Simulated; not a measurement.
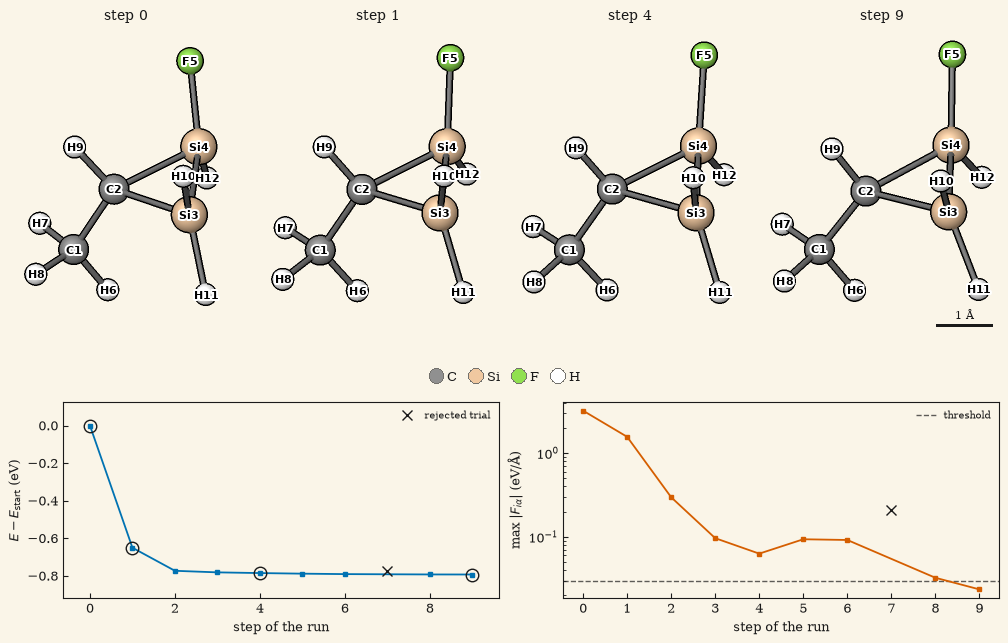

Frames of a relaxation of C2H7FSi2 (coarse preliminary run), marked on the history of the run. A ball-and-stick model, seen from a free direction.

The start comes from a force field.

All numbers below come from RKS PBE-D4/def2-SVP.

The input:
```yaml
crystal:
  periodic: [false, false, false]
  atoms:
    - {symbol: C, position_ang: [-1.267900, -0.679300, 0.306600]}
    - {symbol: C, position_ang: [-0.087800, 0.183400, 0.439700]}
    - {symbol: Si, position_ang: [1.507200, -0.537500, 0.016700]}
    - {symbol: Si, position_ang: [0.578400, 1.198300, -0.979400]}
    - {symbol: F, position_ang: [0.821200, 2.652700, -0.468800]}
    - {symbol: H, position_ang: [-1.358400, -1.191200, -0.641200]}
    - {symbol: H, position_ang: [-2.179800, 0.006800, 0.335800]}
    - {symbol: H, position_ang: [-1.360600, -1.330200, 1.117100]}
    - {symbol: H, position_ang: [-0.106800, 0.748500, 1.418200]}
    - {symbol: H, position_ang: [2.542600, -0.302000, 1.128200]}
    - {symbol: H, position_ang: [1.412600, -1.898700, -0.539000]}
    - {symbol: H, position_ang: [-0.423500, 1.094000, -2.099800]}
basis:
  gaussian: {orbitals: def2-SVP}
hamiltonian: {xc: pbe, dispersion: d4}
relax: {f_tol: 0.03, max_steps: 200}
```

Launched with:
```bash
dft run in.yaml --threads 4 --pin off --events-out ev --progress --plain --max-ram 10444MiB
```

Q: Describe the path.

A: After 8 accepted moves (9 points after the start) the energy has fallen by 0.793 eV. Largest force component: 3.2 eV/Å at the start, 0.024 eV/Å at the end. The line search rejected the trial step at point 7 of the run, counted from 0. H12 moves most after the best rigid fit: 0.36 Å. Largest moves by element: H 0.36 Å, F 0.24 Å, C 0.20 Å, Si 0.12 Å. Among the contacts that change: C2–Si3 1.801 → 1.957 Å, Si4–F5 1.560 → 1.645 Å, C1–H8 1.044 → 1.111 Å, Si3–Si4 2.206 → 2.268 Å. Among the angles between lasting bonds that change: C2–Si4–F5 108.3° → 118.6°, C2–Si4–H12 106.9° → 116.7°, Si3–C2–H9 114.7° → 105.0°. From step 0 to 1: F and H atoms move most (0.17 Å), energy −0.650 eV. From step 1 to 4: F and H atoms move most (0.12 Å), energy −0.135 eV. From step 4 to 9: H atoms move most (0.14 Å), energy −0.008 eV.

Cost: the run behind this (12 atoms in its input) took 14 s on 4 threads of Arm Neoverse V2. The host was shared, so the time is rough. The program was a development build.
